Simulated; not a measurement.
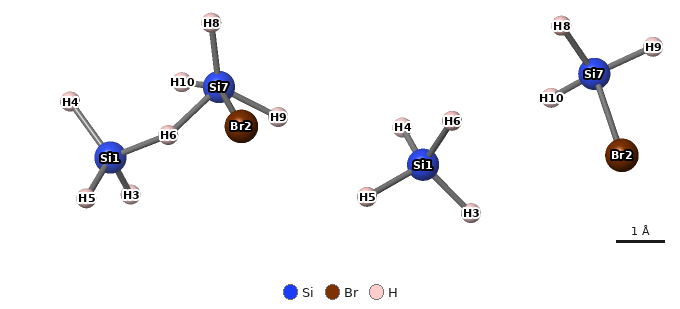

Two geometries of Si2H7Br (started from a transition state, displaced along its imaginary mode), drawn at one scale. One is the start of a relaxation, the other its converged end. The picture is a ball-and-stick view, seen from a free direction.

These are results of an electronic-structure code, RKS PBE0-D4/def2-TZVP, not measurements. Set-up: force threshold 0.005 eV/Å; at most 200 steps.

**Which of the two is the end point?**

The right one is the relaxed one. The largest move after the best rigid fit is that of H9, 1.65 Å. By element the largest moves are H 1.65 Å, Br 1.54 Å, Si 0.79 Å. Near-neighbour distances that change, for instance: H6–Si7 1.637 → 3.329 Å, Si1–Si7 2.714 → 4.065 Å, Br2–H6 2.309 → 3.639 Å, Br2–Si7 2.627 → 2.219 Å. Bonds break, among them: H6–Si7 (1.64 → 3.33 Å). Bond angles that change, for instance: Br2–Si7–H10 155.8° → 108.4°, Br2–Si7–H8 85.7° → 108.6°, Br2–Si7–H9 89.1° → 108.3°. After 46 accepted moves (50 points after the start) the energy has fallen by 45.4 kcal/mol. The largest force component goes from 0.67 to 0.00089 eV/Å. The line search rejected the trial steps at points 19, 21, 31, 41 of the run. The forces were under the threshold at step 17, but the run went on from there.

Time and hardware: a run of the PBE0-D4/def2-TZVP calculation behind this (10 atoms in its input) took 2 min of wall time on 4 threads of Arm Neoverse V2. The command was `dft run in.yaml --threads 4 --pin off --events-out ev --progress --plain --max-ram 9574MiB`. The host was shared, so the time is rough. The program was a development build.
